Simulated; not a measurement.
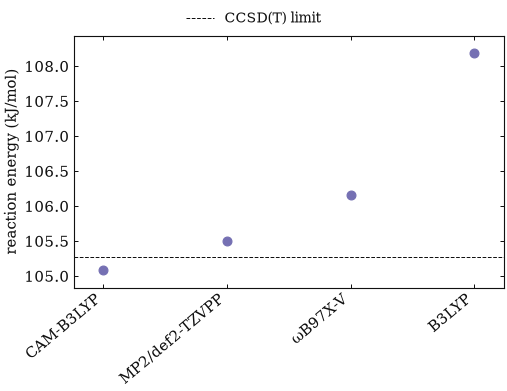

Electronic reaction energy of InNH₄SO ([NH2][In]([OH])[SH]) + CH₄ (C) → CH₆InNO ([CH3][In]([NH2])[OH]) + H₂S (S) (SMILES in brackets) at several levels (functionals in def2-TZVPP unless a basis is named), isolated molecules at PBE0-D4 triple-zeta geometries, minima by their frequencies, no zero-point or thermal terms. The line is frozen-core CCSD(T) at the basis limit (MP2 extrapolated from triple and quadruple zeta, plus CCSD(T) less MP2 in a smaller set). No dispersion term is added to CAM-B3LYP and B3LYP. The distance of MP2/def2-TZVPP to the limit includes basis error. Core potentials past Kr.

### What range do the values span, the line included?

From 105.1 kJ/mol (CAM-B3LYP) to 108.2 kJ/mol (B3LYP).

### What do zero-point energy and temperature add?

Zero-point change −8.9 kJ/mol; at 298.15 K and 1 bar the CCSD(T) limit plus thermal terms gives an enthalpy of reaction of 97.1 and a free energy of 88.1 kJ/mol (harmonic PBE0-D4 modes, ideal gas).

Note: outer-core shells are correlated without core-valence functions, which makes the correlated values less sure; spin-orbit coupling is left out, and with In it can shift these values.
